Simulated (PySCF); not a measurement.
## Run report: C₄H₁₀OS, geometry relaxation

System: C₄H₁₀OS, SMILES COCCSC.
Method: PBE0-D3(BJ)/def2-SVP geometry optimisation from a GFN2-xTB Hessian, gas phase (PySCF 2.14.0).

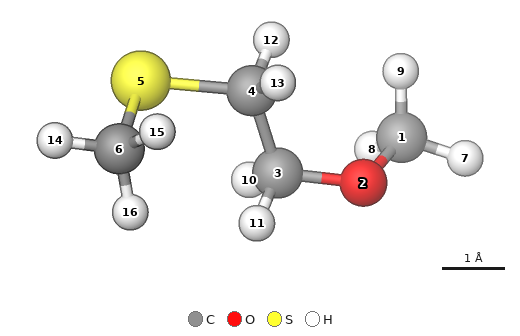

Fig. 1: The starting structure (ball-and-stick view, seen at a tilt; atoms are numbered from 1 in the order of the input).

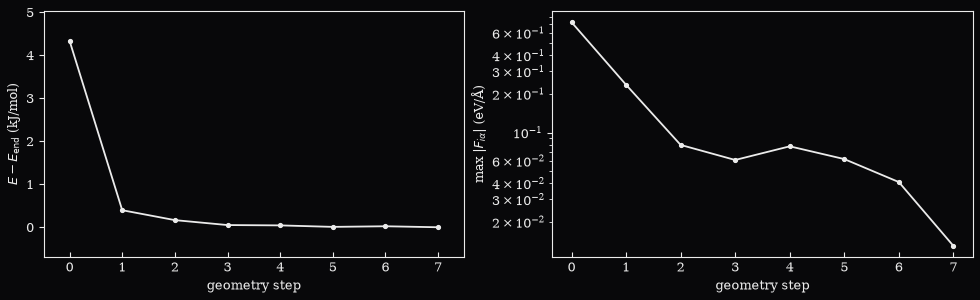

Fig. 2: Progress of the relaxation, step by step (steps are counted from 0).

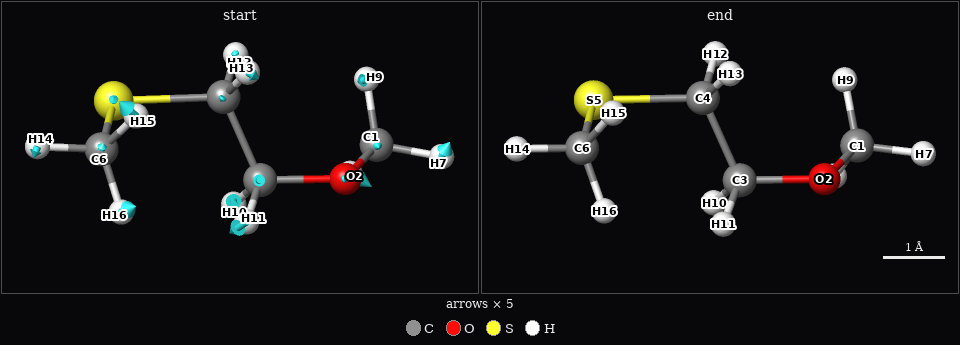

Fig. 3: Before (left) and after (right) the relaxation, at one scale (ball-and-stick view, seen at a tilt). The teal arrows give the displacements, magnified 5 times. The largest moves after the best rigid fit, 0.10 Å, are those of H11 and H15. Largest moves by element: H 0.10 Å, C 0.04 Å, S 0.02 Å, O 0.02 Å. Among the contacts that change: C6–H14 1.085 → 1.099 Å, C1–O2 1.407 → 1.395 Å, C1–H8 1.097 → 1.109 Å, C1–H7 1.088 → 1.099 Å. Among the angles that change: S5–C6–H16 110.2° → 112.6°. Over 7 geometry steps the energy falls by 4.34 kJ/mol. The largest force component goes from 0.73 to 0.013 eV/Å. (Atoms are counted from 1 in the order of the input.)

The input that produced these results follows, with the program's output.

The input
```
{"job": {"kind": "geom", "xc": "PBE0", "basis": "def2-SVP", "d3": "d3bj", "grid": 1, "maxiter": 40}, "charge": 0, "multiplicity": 1}
C      2.724452    -0.006205     0.039405
O      1.620250    -0.815346     0.363932
C      0.448398    -0.535493    -0.361831
C     -0.254679     0.741924     0.096853
S     -1.775194     1.061971    -0.845549
C     -2.877564    -0.191263    -0.132424
H      3.577923    -0.436102     0.560211
H      2.914602    -0.013337    -1.040499
H      2.589628     1.029710     0.368942
H      0.664135    -0.463879    -1.438417
H     -0.200123    -1.398710    -0.189599
H      0.372144     1.615262    -0.080086
H     -0.505459     0.688728     1.156720
H     -3.867817     0.009730    -0.527207
H     -2.880859    -0.092534     0.949143
H     -2.557434    -1.185513    -0.428852
```

The first line tells a small driver script what to run in PySCF; the rest is the geometry in Å.

Launch command:
```bash
OMP_NUM_THREADS=1 python <driver script> task.json out
```

Log
```
step      E/eV     max force
  0    -17174.08178   0.9205
  1    -17174.12262   0.2936
  2    -17174.12501   0.0914
  3    -17174.12620   0.0724
  4    -17174.12628   0.0807
  5    -17174.12664   0.0636
  6    -17174.12649   0.0418
  7    -17174.12673   0.0145
```

Trajectory as extended XYZ (Å, eV, eV/Å), 8 frames, from step=0 to step=7
```
16
Properties=species:S:1:pos:R:3:forces:R:3 step=0 energy=-17174.08178
C     2.7245   -0.0062    0.0394   -0.7280  -0.5190   0.2190
O     1.6202   -0.8153    0.3639    0.0360   0.2160  -0.1540
C     0.4484   -0.5355   -0.3618    0.4130   0.2290   0.5480
C    -0.2547    0.7419    0.0969   -0.3400  -0.5300  -0.5830
S    -1.7752    1.0620   -0.8455   -0.0130   0.0940   0.0120
C    -2.8776   -0.1913   -0.1324    0.6630   0.4660  -0.3000
H     3.5779   -0.4361    0.5602    0.3720  -0.0340   0.1230
H     2.9146   -0.0133   -1.0405    0.1320   0.0400  -0.3380
H     2.5896    1.0297    0.3689    0.0430   0.3570   0.0730
H     0.6641   -0.4639   -1.4384   -0.0330  -0.0100  -0.2630
H    -0.2001   -1.3987   -0.1896   -0.2190  -0.1620  -0.0870
H     0.3721    1.6153   -0.0801    0.2040   0.3260   0.0260
H    -0.5055    0.6887    1.1567    0.0580   0.0310   0.4090
H    -3.8678    0.0097   -0.5272   -0.4460   0.0350  -0.1360
H    -2.8809   -0.0925    0.9491   -0.1200  -0.0470   0.4870
H    -2.5574   -1.1855   -0.4289   -0.0200  -0.4920  -0.0360
16
Properties=species:S:1:pos:R:3:forces:R:3 step=1 energy=-17174.12262
C     2.7187   -0.0335    0.0559    0.2360   0.1460  -0.0960
O     1.6032   -0.8106    0.3553   -0.0420  -0.0010  -0.0330
C     0.4662   -0.5130   -0.4029   -0.1570  -0.1380  -0.0970
C    -0.2645    0.7351    0.0765    0.0730   0.1230   0.1240
S    -1.7988    1.0728   -0.8198    0.0410  -0.0230  -0.0200
C    -2.8783   -0.1828   -0.1054   -0.1380  -0.0710   0.0970
H     3.5660   -0.4101    0.6556   -0.1430   0.0530  -0.0850
H     2.9969   -0.1023   -1.0224   -0.0640   0.0060   0.2150
H     2.5808    1.0436    0.2993    0.0210  -0.1740  -0.0290
H     0.7126   -0.4008   -1.4810   -0.0030  -0.0150   0.0960
H    -0.2058   -1.3872   -0.3154    0.1160   0.1140  -0.0020
H     0.3540    1.6374   -0.0730   -0.0460  -0.0760   0.0160
H    -0.4693    0.6612    1.1608    0.0150   0.0010  -0.1030
H    -3.8782   -0.0260   -0.5423    0.1030  -0.0210   0.0400
H    -2.9546   -0.0641    0.9903    0.0070  -0.0140  -0.1260
H    -2.5565   -1.2107   -0.3408   -0.0170   0.0910   0.0040
16
Properties=species:S:1:pos:R:3:forces:R:3 step=2 energy=-17174.12501
C     2.7095   -0.0136    0.0618    0.0190   0.0180   0.0070
O     1.6120   -0.8199    0.3585    0.0090  -0.0090   0.0250
C     0.4586   -0.5379   -0.3777   -0.0150   0.0120  -0.0610
C    -0.2509    0.7345    0.0663    0.0190   0.0400   0.0800
S    -1.7800    1.0615   -0.8423    0.0040   0.0030  -0.0010
C    -2.8717   -0.1824   -0.1220   -0.0360  -0.0560   0.0110
H     3.5879   -0.4431    0.5615    0.0230  -0.0290   0.0310
H     2.9123    0.0215   -1.0255    0.0070  -0.0090  -0.0560
H     2.5959    1.0277    0.4176   -0.0280   0.0260   0.0080
H     0.6798   -0.4683   -1.4627    0.0060   0.0030   0.0100
H    -0.2110   -1.3997   -0.2394   -0.0160  -0.0280   0.0070
H     0.3792    1.6207   -0.1136   -0.0210  -0.0200  -0.0040
H    -0.4550    0.6989    1.1511    0.0050  -0.0010  -0.0500
H    -3.8740    0.0011   -0.5353    0.0210   0.0000   0.0030
H    -2.9231   -0.0807    0.9734    0.0030   0.0120  -0.0150
H    -2.5772   -1.2112   -0.3808    0.0010   0.0390   0.0020
16
Properties=species:S:1:pos:R:3:forces:R:3 step=3 energy=-17174.12620
C     2.7172   -0.0178    0.0576   -0.0610  -0.0380   0.0090
O     1.6129   -0.8186    0.3507    0.0070   0.0040  -0.0020
C     0.4623   -0.5307   -0.3909    0.0240   0.0120   0.0330
C    -0.2544    0.7317    0.0731   -0.0140  -0.0210  -0.0380
S    -1.7846    1.0607   -0.8352   -0.0070   0.0010   0.0040
C    -2.8798   -0.1810   -0.1126    0.0170   0.0140   0.0100
H     3.5807   -0.4315    0.5946    0.0360  -0.0160   0.0250
H     2.9469   -0.0167   -1.0250    0.0160  -0.0010  -0.0480
H     2.5884    1.0321    0.3784   -0.0060   0.0510   0.0110
H     0.6916   -0.4424   -1.4715    0.0000   0.0040  -0.0180
H    -0.2036   -1.3986   -0.2692   -0.0110  -0.0080  -0.0050
H     0.3690    1.6233   -0.0945    0.0070   0.0110   0.0030
H    -0.4618    0.6774    1.1539    0.0010  -0.0010   0.0270
H    -3.8746   -0.0122   -0.5484    0.0060  -0.0070   0.0030
H    -2.9501   -0.0582    0.9796   -0.0040  -0.0070  -0.0180
H    -2.5676   -1.2086   -0.3499   -0.0090   0.0020   0.0050
16
Properties=species:S:1:pos:R:3:forces:R:3 step=4 energy=-17174.12628
C     2.7219   -0.0254    0.0543    0.0250   0.0000  -0.0090
O     1.6095   -0.8145    0.3469   -0.0030   0.0050  -0.0170
C     0.4649   -0.5203   -0.4026    0.0090  -0.0010   0.0290
C    -0.2595    0.7322    0.0777   -0.0090  -0.0260  -0.0350
S    -1.7923    1.0645   -0.8252   -0.0050  -0.0010   0.0040
C    -2.8838   -0.1814   -0.1043    0.0280   0.0330  -0.0220
H     3.5682   -0.4136    0.6427   -0.0510   0.0400  -0.0480
H     2.9899   -0.0745   -1.0224   -0.0130   0.0080   0.0780
H     2.5785    1.0409    0.3218    0.0250  -0.0480  -0.0170
H     0.7044   -0.4137   -1.4798   -0.0060  -0.0010   0.0010
H    -0.2002   -1.3927   -0.3017    0.0090   0.0170  -0.0060
H     0.3585    1.6299   -0.0767    0.0090   0.0080   0.0040
H    -0.4661    0.6610    1.1579    0.0000  -0.0010   0.0160
H    -3.8768   -0.0202   -0.5455   -0.0170  -0.0010  -0.0050
H    -2.9599   -0.0566    0.9858   -0.0060  -0.0030   0.0260
H    -2.5647   -1.2066   -0.3382    0.0040  -0.0300   0.0000
16
Properties=species:S:1:pos:R:3:forces:R:3 step=5 energy=-17174.12664
C     2.7210   -0.0223    0.0520    0.0010   0.0030   0.0010
O     1.6137   -0.8170    0.3464   -0.0040  -0.0010   0.0010
C     0.4659   -0.5253   -0.3977   -0.0070  -0.0040  -0.0040
C    -0.2584    0.7277    0.0800    0.0080   0.0040  -0.0060
S    -1.7870    1.0626   -0.8282    0.0000  -0.0040   0.0000
C    -2.8839   -0.1773   -0.1071   -0.0310  -0.0160   0.0320
H     3.5763   -0.4198    0.6164    0.0020   0.0010   0.0020
H     2.9715   -0.0494   -1.0271    0.0020  -0.0010  -0.0030
H     2.5851    1.0374    0.3420   -0.0010   0.0010  -0.0010
H     0.7000   -0.4216   -1.4766   -0.0010   0.0000   0.0050
H    -0.1982   -1.3977   -0.2925    0.0050   0.0080  -0.0020
H     0.3625    1.6246   -0.0718   -0.0010  -0.0040   0.0020
H    -0.4683    0.6577    1.1601   -0.0010   0.0000   0.0040
H    -3.8721   -0.0265   -0.5672    0.0430  -0.0140   0.0240
H    -2.9792   -0.0375    0.9825    0.0030  -0.0140  -0.0620
H    -2.5566   -1.2068   -0.3204   -0.0190   0.0410   0.0090
16
Properties=species:S:1:pos:R:3:forces:R:3 step=6 energy=-17174.12649
C     2.7182   -0.0222    0.0557   -0.0200  -0.0010   0.0030
O     1.6099   -0.8147    0.3527    0.0000  -0.0010   0.0000
C     0.4627   -0.5249   -0.3929    0.0020   0.0000   0.0000
C    -0.2572    0.7335    0.0755   -0.0040   0.0030   0.0090
S    -1.7885    1.0647   -0.8296    0.0000   0.0010   0.0010
C    -2.8796   -0.1821   -0.1112    0.0190   0.0110  -0.0180
H     3.5742   -0.4215    0.6160    0.0220  -0.0140   0.0190
H     2.9648   -0.0485   -1.0235    0.0070  -0.0030  -0.0310
H     2.5861    1.0369    0.3470   -0.0070   0.0210   0.0050
H     0.6964   -0.4303   -1.4724    0.0020   0.0010  -0.0070
H    -0.2040   -1.3937   -0.2806   -0.0020  -0.0070   0.0010
H     0.3651    1.6275   -0.0858    0.0000   0.0030  -0.0010
H    -0.4636    0.6731    1.1570    0.0000  -0.0010  -0.0010
H    -3.8753   -0.0139   -0.5424   -0.0290   0.0080  -0.0160
H    -2.9481   -0.0672    0.9801   -0.0020   0.0080   0.0410
H    -2.5688   -1.2076   -0.3546    0.0140  -0.0300  -0.0070
16
Properties=species:S:1:pos:R:3:forces:R:3 step=7 energy=-17174.12673
C     2.7213   -0.0239    0.0514    0.0070   0.0050  -0.0010
O     1.6114   -0.8137    0.3499    0.0010   0.0010   0.0000
C     0.4645   -0.5224   -0.3958    0.0010   0.0030   0.0010
C    -0.2592    0.7311    0.0811    0.0010  -0.0010  -0.0020
S    -1.7889    1.0656   -0.8254   -0.0010   0.0010   0.0000
C    -2.8826   -0.1801   -0.1091    0.0040   0.0050  -0.0010
H     3.5724   -0.4139    0.6279   -0.0090   0.0080  -0.0080
H     2.9791   -0.0673   -1.0260   -0.0020   0.0020   0.0130
H     2.5837    1.0404    0.3248    0.0030  -0.0120  -0.0040
H     0.6995   -0.4196   -1.4744   -0.0010   0.0010  -0.0010
H    -0.2001   -1.3940   -0.2904   -0.0010  -0.0010  -0.0010
H     0.3616    1.6277   -0.0716    0.0000  -0.0010   0.0000
H    -0.4682    0.6616    1.1615    0.0000  -0.0010   0.0020
H    -3.8744   -0.0199   -0.5540   -0.0060   0.0010  -0.0040
H    -2.9644   -0.0562    0.9813   -0.0010   0.0010   0.0080
H    -2.5633   -1.2065   -0.3405    0.0040  -0.0100  -0.0020
```

Results in brief

| quantity | value |
| --- | --- |
| outcome | converged |
| total energy | −631.137522 hartree |
| hardware | 1 CPU thread, shared host |
| wall time | 80 s |
| peak memory | 0.51 GiB |

Hardware used: one thread of Arm Neoverse V1. The machine was shared with other jobs.
